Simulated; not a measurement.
# Simulated STM of Au(110)-(1x2) missing row, part 2 of 3

Aim: Tersoff-Hamann images and vacuum spectra of Au(110)-(1x2) missing row.

Plane-wave DFT, PBE, built-in PAW (the session's first sound run).

So far, work function, upper face (eV): step 2 (relaxation) 5.08.

### Step 3. Band densities for the images

This step: plane-wave DFT, PBE, built-in PAW; Tersoff-Hamann images.

In the Tersoff-Hamann model the current follows the density of the states between the Fermi level and the bias, at the tip's place. That density is a faint tail, so the mesh is dense, empty bands are added and converged tightly, and narrow windows give the spectrum.

input.yaml reads:

```yaml
crystal:
  lattice:
    - [8.16, 0.0, 0.0]
    - [0.0, 2.8849956672, 0.0]
    - [0.0, 0.0, 22.7699913345]
  atoms:
    - { symbol: Au, position: [0.0, 0.0, 0.3732983415] }
    - { symbol: Au, position: [0.5, 0.0, 0.3732983415] }
    - { symbol: Au, position: [0.25, 0.5, 0.4366491707] }
    - { symbol: Au, position: [0.75, 0.5, 0.4366491707] }
    - { symbol: Au, position: [0.0, 0.0, 0.5019797835] }
    - { symbol: Au, position: [0.5, 0.0, 0.5108764676] }
    - { symbol: Au, position: [0.2557972853, 0.5, 0.5730355317] }
    - { symbol: Au, position: [0.7442027147, 0.5, 0.5730355317] }
    - { symbol: Au, position: [0.0, 0.0, 0.628563139] }
kpoints:
  mp_grid: { grid: [8, 20, 1] }
hamiltonian:
  xc: pbe
scf:
  occupations: { method: fermi_dirac, width: 0.05 }
  convergence: { dr2_threshold: 1.0e-09 }
  n_extra_bands: 20
efield:
  axis: 3
  dipole_correction: true
  ramp_position: 0.97
  ramp_width: 0.06
output:
  band_densities:
    - { e_range: [-0.1, 0] }
    - { e_range: [-0.5, 0] }
    - { e_range: [-1.0, 0] }
    - { e_range: [0, 0.1] }
    - { e_range: [0, 0.5] }
    - { e_range: [0, 1.0] }
    - { e_range: [-2.0, -1.8] }
    - { e_range: [-1.8, -1.6] }
    - { e_range: [-1.6, -1.4] }
    - { e_range: [-1.4, -1.2] }
    - { e_range: [-1.2, -1.0] }
    - { e_range: [-1.0, -0.8] }
    - { e_range: [-0.8, -0.6] }
    - { e_range: [-0.6, -0.4] }
    - { e_range: [-0.4, -0.2] }
    - { e_range: [-0.2, 0.0] }
    - { e_range: [0.0, 0.2] }
    - { e_range: [0.2, 0.4] }
    - { e_range: [0.4, 0.6] }
    - { e_range: [0.6, 0.8] }
    - { e_range: [0.8, 1.0] }
    - { e_range: [1.0, 1.2] }
    - { e_range: [1.2, 1.4] }
    - { e_range: [1.4, 1.6] }
    - { e_range: [1.6, 1.8] }
    - { e_range: [1.8, 2.0] }
  band_residual_tolerance: 0.0001
  dos: { projected: true, e_range: [-5, 4] }
  write_potential: true
  write_density: true
  volumetric_format: npy
```

Launch:

```
$ dft run input.yaml --threads 4 --pin off --max-ram 6144MiB --backend cpu --events-out ev --progress --plain --runs-dir out
```

Numbers of over 12 decimals in the logs are rounded to 6 here.

Output:

```text
[...]
Crystal: 9 atoms, lattice volume = 536.041 Å³
Basis set: ecut = 420 eV, 10507 PW (Γ)
Bands: 106, of which v1, the nominal top of the filled ones, is band 86 counted from 1 (85 counted from 0)
Symmetry: 4 space group operations
[...]
k-points: 55 of 160
[...]
SCF iter   1: F=—  HF=-118341.366752 eV  |F-HF|=—  |Δ(HF+E_count)|=         —  Δρ=1.80e-3  dr2=1.06e-1  ethr=1.77e-3  p=-0.004 e·Å  D=-1.41e-3 V/Å  ΔV_dip=0.03 eV  dr2_dipole=2.82e-4  V_vac-E_F(+/−)=4.79/4.76 eV  ⟨swp⟩=7.3  Hψ=24352  notcnv=0  defer=329
[...]
SCF iter  10: F=-118341.379633 eV  HF=-118341.379633 eV  |F-HF|=8.73e-11  |Δ(HF+E_count)|=   2.79e-9  Δρ=1.58e-7  dr2=1.35e-10  ethr=1.00e-12  p=-0.008 e·Å  D=-2.83e-3 V/Å  ΔV_dip=0.06 eV  dr2_dipole=5.54e-12  V_vac-E_F(+/−)=5.11/5.05 eV  ⟨swp⟩=22.1  Hψ=28344  notcnv=0
SCF 1 converged in 10 iterations: F = -118341.379633 eV  dr2 = 1.35e-10
[...]
SCF converged after 10 iterations
Free energy (F): -118341.379633 eV
[...]
Internal energy: -118341.360009 eV  (E = F + TS)
E sigma→0 (E₀):  -118341.369821 eV
Entropy (-TS):   -0.019624 eV (-2.180 meV/atom)
Fermi energy:    2.189567 eV
Dipole field:    D = -0.002836 V/Å  (p = -0.008401 e·Å, saw-weighted, corrected)
Work function:   Φ+ = 5.1131 eV   Φ− = 5.0485 eV
[...]
--- Band table (eV; the first three rows and the last of 55) ---
  k-point 0: bands = [... 82 lower, 0.5034, 0.5384, 0.6050, 0.8107, 1.2380, 1.4086, 2.8644, 2.9267, ... 16 higher]
  k-point 1: bands = [... 82 lower, 0.3982, 0.5578, 0.7027, 0.7360, 1.4002, 1.5171, 2.9828, 3.0587, ... 16 higher]
  k-point 2: bands = [... 82 lower, 0.4412, 0.5056, 0.5950, 0.9234, 1.7149, 1.7763, 3.1418, 3.5363, ... 16 higher]
  k-point 54: bands = [... 82 lower, 2.7867, 2.8260, 2.8308, 3.9587, 4.0132, 4.3453, 4.4926, 5.6297, ... 16 higher]
--- Band densities, each state counted as filled ---
  window                                       electrons  max residual (eV)  cut levels
  e_range: [-0.1, 0]                            0.250000             4.0e-6           0
  e_range: [-0.5, 0]                            1.650000             4.0e-6           0
  e_range: [-1, 0]                              2.912500             4.0e-6           0
  e_range: [0, 0.1]                             0.175000             1.6e-5           0
  e_range: [0, 0.5]                             1.412500             2.2e-5           0
  e_range: [0, 1]                               3.000000             4.7e-5           0
  e_range: [-2, -1.8]                           3.975000             2.5e-6           0
  e_range: [-1.8, -1.6]                         4.662500             2.4e-6           0
  e_range: [-1.6, -1.4]                         1.862500             2.8e-6           0
  e_range: [-1.4, -1.2]                         0.612500             1.5e-6           0
  e_range: [-1.2, -1]                           0.562500             1.5e-6           0
  e_range: [-1, -0.8]                           0.637500             1.4e-6           0
  e_range: [-0.8, -0.6]                         0.425000             1.4e-6           0
  e_range: [-0.6, -0.4]                         0.675000             2.3e-6           0
  e_range: [-0.4, -0.2]                         0.575000             2.7e-6           0
  e_range: [-0.2, 0]                            0.600000             4.0e-6           0
  e_range: [0, 0.2]                             0.375000             2.2e-5           0
  e_range: [0.2, 0.4]                           0.725000             2.2e-5           0
  e_range: [0.4, 0.6]                           0.625000             2.2e-5           0
  e_range: [0.6, 0.8]                           0.650000             3.7e-5           0
  e_range: [0.8, 1]                             0.625000             4.7e-5           0
  e_range: [1, 1.2]                             0.700000             2.2e-5           0
  e_range: [1.2, 1.4]                           0.562500             3.3e-5           0
  e_range: [1.4, 1.6]                           0.687500             2.8e-5           0
  e_range: [1.6, 1.8]                           0.787500             2.6e-5           0
  e_range: [1.8, 2]                             0.462500             2.0e-5           0
```

Elapsed: 3.7 min, on 4 threads of Arm Neoverse N1, shared host; peak memory 3.4 GiB; 15 min of CPU time.

This step gave:

```yaml
energy_at_zero_smearing: -118341.3698 eV
work_function_upper_face: 5.113 eV
work_function_lower_face: 5.049 eV
dipole_along_the_normal: -0.008401 e·Å
decay_constant_at_minus_0p1_v: 1.247 Å⁻¹
decay_constant_at_minus_0p5_v: 1.271 Å⁻¹
decay_constant_at_minus_1_v: 1.277 Å⁻¹
decay_constant_at_plus_0p1_v: 1.286 Å⁻¹
decay_constant_at_plus_0p5_v: 1.235 Å⁻¹
decay_constant_at_plus_1_v: 1.164 Å⁻¹
step_between_the_vacuum_levels: 0.06457 eV
```

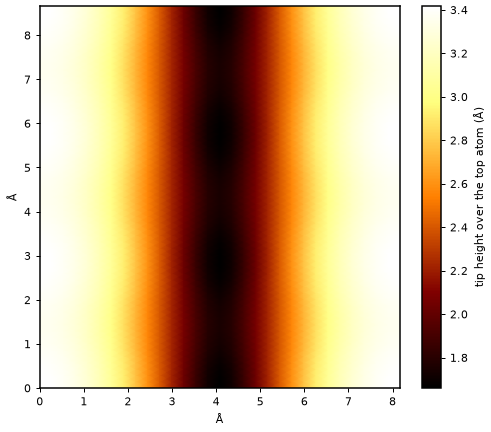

Tip height over the top atom over a1 and a2. Constant current at the density 9.680e-05 e/Å^3, sample bias +1 V. The cell is repeated, with its origin at the lower left corner.

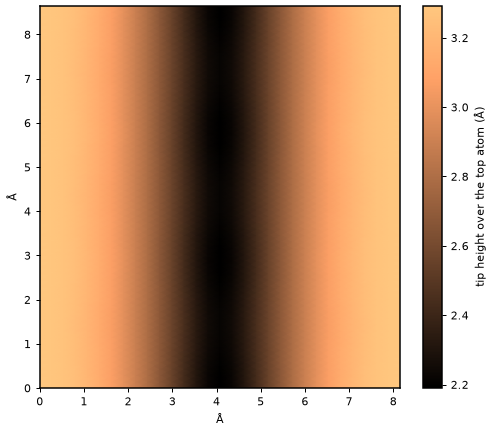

Tip height over the top atom over a1 and a2. Constant current at the density 6.854e-06 e/Å^3, sample bias -0.1 V. The cell is repeated, with its origin at the lower left corner.

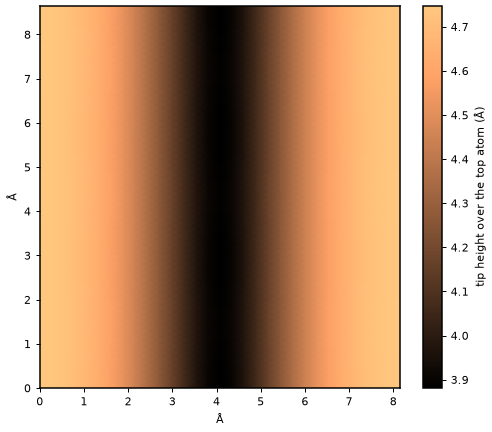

Tip height over the top atom over a1 and a2. Constant current at the density 1.660e-07 e/Å^3, sample bias -0.1 V. The cell is repeated, with its origin at the lower left corner.

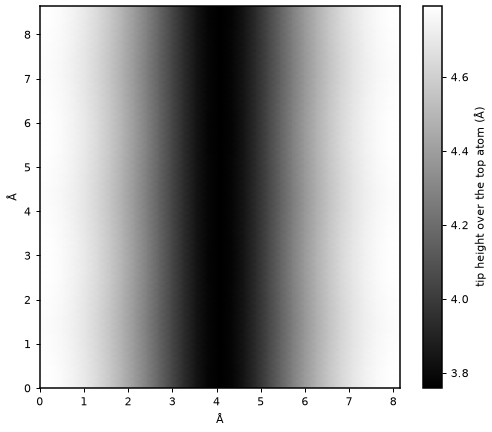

Tip height over the top atom over a1 and a2. Constant current at the density 1.800e-06 e/Å^3, sample bias -1 V. The cell is repeated, with its origin at the lower left corner.

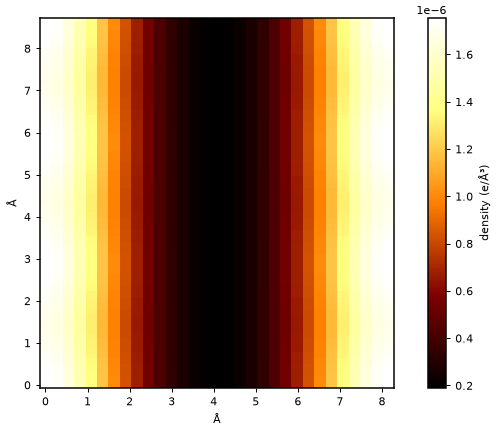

Density over a1 and a2. Constant height 4.5 Å over the top atom, sample bias -0.5 V. The cell is repeated, with its origin at the lower left corner.

Table of local density of states 4 A over the top atom by energy, zero at the Fermi level; values in e/(Å³ eV):

| energy (eV) | mean over the cell | over Au (atom 9) |
| --- | --- | --- |
| -1.90 | 1.7e-6 | 4.9e-6 |
| -1.70 | 2.0e-6 | 6.7e-6 |
| -1.50 | 2.7e-6 | 7.9e-6 |
| -1.30 | 2.8e-6 | 7.6e-6 |
| -1.10 | 6.9e-6 | 1.9e-5 |
| -0.90 | 9.2e-6 | 2.4e-5 |
| -0.70 | 5.6e-6 | 1.3e-5 |
| -0.50 | 5.3e-6 | 1.3e-5 |
| -0.30 | 5.8e-6 | 1.3e-5 |
| -0.10 | 6.7e-6 | 1.4e-5 |
| -0.05 | 5.8e-6 | 1.1e-5 |
| 0.05 | 2.0e-6 | 4.5e-6 |
| 0.10 | 3.2e-6 | 7.4e-6 |
| 0.30 | 1.0e-5 | 2.4e-5 |
| 0.50 | 4.2e-6 | 1.0e-5 |
| 0.70 | 1.8e-5 | 4.3e-5 |
| 0.90 | 1.3e-5 | 3.0e-5 |
| 1.10 | 5.8e-5 | 1.4e-4 |
| 1.30 | 3.2e-5 | 7.5e-5 |
| 1.50 | 5.1e-5 | 1.3e-4 |
| 1.70 | 5.2e-5 | 1.2e-4 |
| 1.90 | 5.3e-5 | 1.3e-4 |

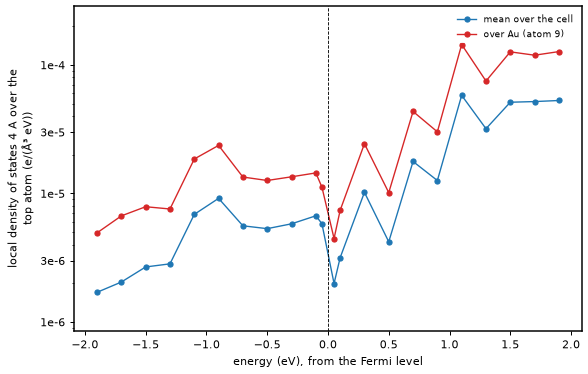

Local density of states 4 A over the top atom, plotted against energy.

States from 0 to 0.5 eV. Table of planar mean of the window's density by height over the top atom:

| height over the top atom (Å) | planar mean of the window's density (e/Å³) |
| --- | --- |
| 1.50 | 1.0e-3 |
| 1.75 | 5.9e-4 |
| 2.00 | 3.4e-4 |
| 2.25 | 1.9e-4 |
| 2.50 | 1.1e-4 |
| 2.75 | 6.1e-5 |
| 3.00 | 3.4e-5 |
| 3.25 | 1.8e-5 |
| 3.50 | 1.0e-5 |
| 3.75 | 5.4e-6 |
| 4.00 | 2.9e-6 |
| 4.25 | 1.6e-6 |
| 4.50 | 8.4e-7 |
| 4.75 | 4.5e-7 |
| 5.00 | 2.4e-7 |
| 5.25 | 1.3e-7 |
| 5.50 | 7.0e-8 |
| 5.75 | 3.7e-8 |
| 6.00 | 2.0e-8 |
| 6.25 | 1.1e-8 |
| 6.50 | 5.9e-9 |
| 6.75 | 3.2e-9 |

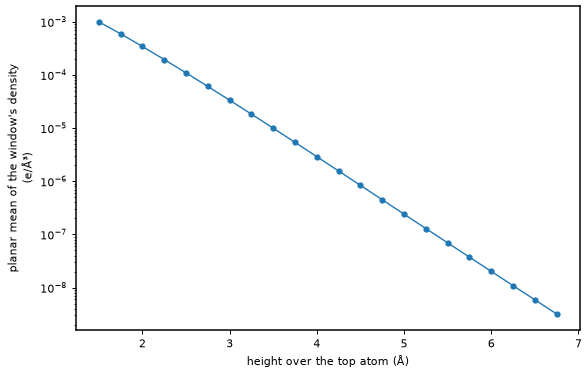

Planar mean of the window's density against height over the top atom.

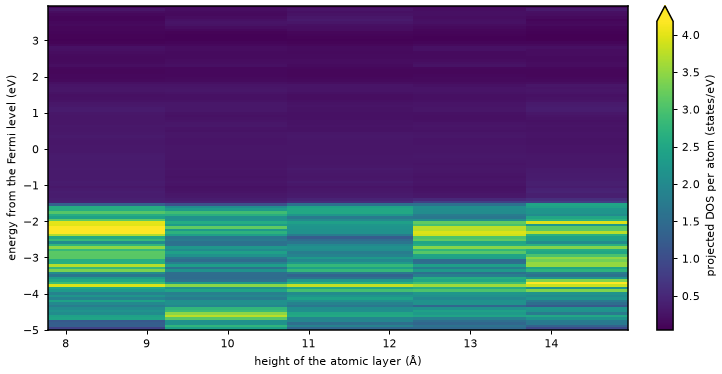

Projected DOS per atom over height of the atomic layer and energy from the Fermi level. Layers: Au2 Au2 Au2 Au2 Au from below.

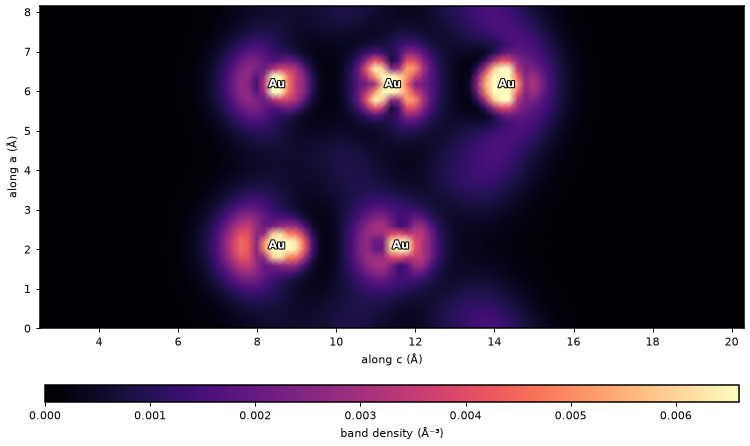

Band density in the ca plane at fractional y = 0.000, with atoms of Au within 0.2 Å of it. The map starts off the cell's origin, so that atoms lie inside it. The far vacuum is left out of the map.

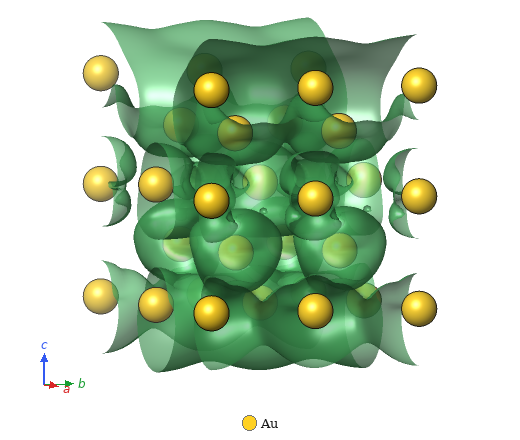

Surface of band density = 9.4e-4 Å⁻³, which holds about 70 % of the integral of its size. 1×2×1 cells are drawn.

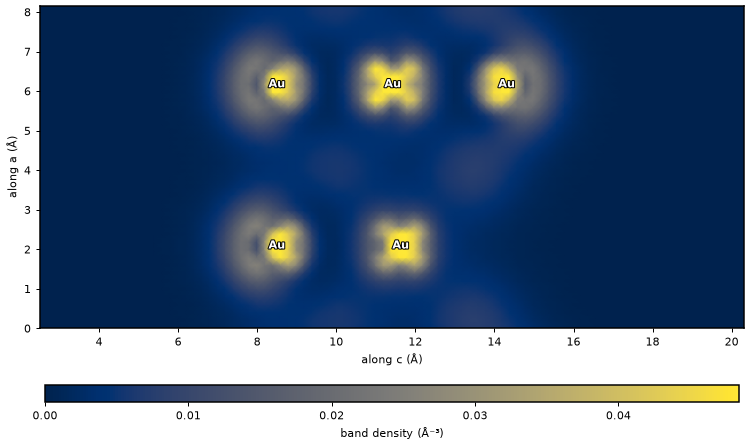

Band density in the ca plane at fractional y = 0.000, with atoms of Au within 0.2 Å of it. The map starts off the cell's origin, so that atoms lie inside it. The far vacuum is left out of the map.

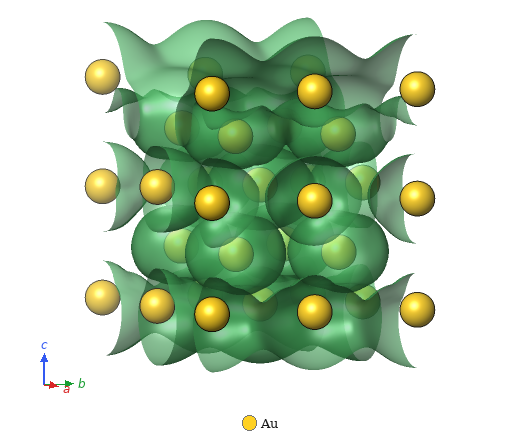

Surface of band density = 0.0062 Å⁻³, which holds about 70 % of the integral of its size. 1×2×1 cells are drawn.

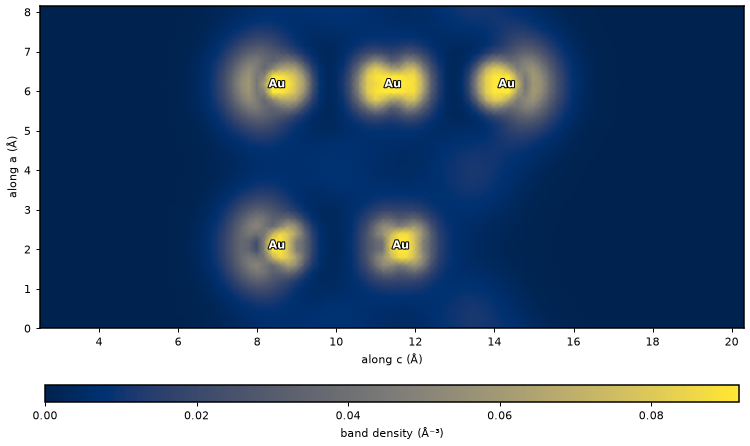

Band density in the ca plane at fractional y = 0.000, with atoms of Au within 0.2 Å of it. The map starts off the cell's origin, so that atoms lie inside it. The far vacuum is left out of the map.

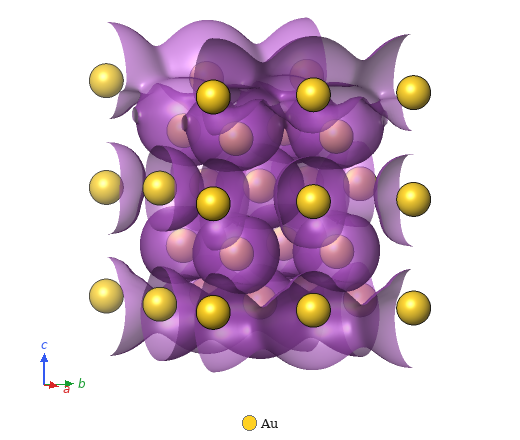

Surface of band density = 0.011 Å⁻³, which holds about 70 % of the integral of its size. 1×2×1 cells are drawn.

By hand: a state at energy E under a flat barrier decays with κ = 0.512 √(barrier in eV) Å⁻¹. For the window at +0.1 V the mean barrier is 5.11 − (+0.05) = 5.06 eV, so κ = 1.15 Å⁻¹ for states at the zone centre; the fit gives 1.29 Å⁻¹. It is larger, as for states with momentum along the surface, which decay faster.

Over the biases and setpoints the corrugation runs from 0.87 to 1.8 Å.

### Step 4. The same run with other settings

A run with a changed input: it repeats the earlier run that gave the images with kpoints.mp_grid.grid from [8, 20, 1] to [2, 5, 1]; its output block differs too.

input.yaml, the sections that differ from step 3:

```yaml
kpoints:
  mp_grid: { grid: [2, 5, 1] }
output:
  band_densities: [{ e_range: [-0.5, 0] }, { e_range: [0, 0.5] }]
  write_potential: true
  write_density: true
  volumetric_format: npy
# crystal, hamiltonian, scf, efield: as in step 3
```

Output:

```text
[...]
Crystal: 9 atoms, lattice volume = 536.041 Å³
Basis set: ecut = 420 eV, 10507 PW (Γ)
Bands: 106, of which v1, the nominal top of the filled ones, is band 86 counted from 1 (85 counted from 0)
Symmetry: 4 space group operations
[...]
k-points: 6 of 10
[...]
SCF iter   1: F=—  HF=-118341.254791 eV  |F-HF|=—  |Δ(HF+E_count)|=         —  Δρ=3.17e-3  dr2=1.74e-1  ethr=1.77e-3  p=-0.004 e·Å  D=-1.41e-3 V/Å  ΔV_dip=0.03 eV  dr2_dipole=1.70e-3  V_vac-E_F(+/−)=4.79/4.76 eV  ⟨swp⟩=7.5  Hψ=2671  notcnv=0  defer=32
[...]
SCF iter  11: F=-118341.252657 eV  HF=-118341.252657 eV  |F-HF|=1.86e-9  |Δ(HF+E_count)|=   5.01e-9  Δρ=3.22e-7  dr2=7.44e-10  ethr=1.00e-12  p=-0.017 e·Å  D=-5.64e-3 V/Å  ΔV_dip=0.13 eV  dr2_dipole=2.94e-13  V_vac-E_F(+/−)=5.13/5.00 eV  ⟨swp⟩=17.0  Hψ=2720  notcnv=0
SCF 1 converged in 11 iterations: F = -118341.252657 eV  dr2 = 7.44e-10
[...]
SCF converged after 11 iterations
Free energy (F): -118341.252657 eV
[...]
Internal energy: -118341.210421 eV  (E = F + TS)
E sigma→0 (E₀):  -118341.231539 eV
Entropy (-TS):   -0.042236 eV (-4.693 meV/atom)
Fermi energy:    2.199703 eV
Dipole field:    D = -0.005645 V/Å  (p = -0.016721 e·Å, saw-weighted, corrected)
Work function:   Φ+ = 5.1298 eV   Φ− = 5.0013 eV
[...]
--- Band table (eV; the first three rows and the last of 6) ---
  k-point 0: bands = [... 82 lower, 0.5399, 0.5577, 0.5930, 0.8555, 1.2381, 1.4269, 2.8729, 2.9300, ... 16 higher]
  k-point 1: bands = [... 82 lower, 0.6408, 0.7713, 0.9660, 1.3736, 2.4114, 2.4425, 3.6965, 4.8697, ... 16 higher]
  k-point 2: bands = [... 82 lower, 1.2321, 2.1822, 2.3753, 3.1167, 4.2480, 4.3079, 4.5345, 5.5165, ... 16 higher]
  k-point 5: bands = [... 82 lower, 1.0018, 2.0120, 2.4526, 4.0786, 4.9130, 5.0439, 5.0609, 5.8399, ... 16 higher]
--- Band densities, each state counted as filled ---
  window                                       electrons  max residual (eV)  cut levels
  e_range: [-0.5, 0]                            1.400000             4.6e-6           0
  e_range: [0, 0.5]                             1.800000             2.7e-5           0
```

It took 21 s on 4 threads; peak memory 1.4 GiB.

| quantity | this run | earlier run | difference |
| --- | --- | --- | --- |
| work function, upper face (eV) | 5.130 | 5.113 | 0.017 |
| work function, lower face (eV) | 5.001 | 5.049 | -0.047 |
| dipole along the normal (e·Å) | -0.01672 | -0.008401 | -0.0083 |
| decay constant at -0.5 V (Å⁻¹) | 1.279 | 1.271 | 0.0076 |
| decay constant at +0.5 V (Å⁻¹) | 1.280 | 1.235 | 0.045 |
| corrugation at +0.5 V, setpoint from 3 Å (Å) | 0.5821 | 1.507 | -0.93 |

What moves beyond 0.01 in its unit (for the dipole 0.5 % and 5e-5 e·Å, for corrugations under 0.1 Å a tenth of their size): dipole along the normal (-0.00832 e·Å), corrugation at +0.5 V, setpoint from 3 Å (-0.925 Å), work function, lower face (-0.0473 eV), decay constant at +0.5 V (+0.0451 Å⁻¹) and work function, upper face (+0.0167 eV).

The change shows in the results, which are not taken further.

[end of part 2 of 3]

[Logs are printed without paths, hosts, clocks, repeated set-up lines and the standing remarks that a program may print on its own settings, such as how far it seeks lower states.]

[Hosts, paths, dates, database ids (printed as entryN), source tags and the programs' standing remarks are cut or masked in the printed files.]
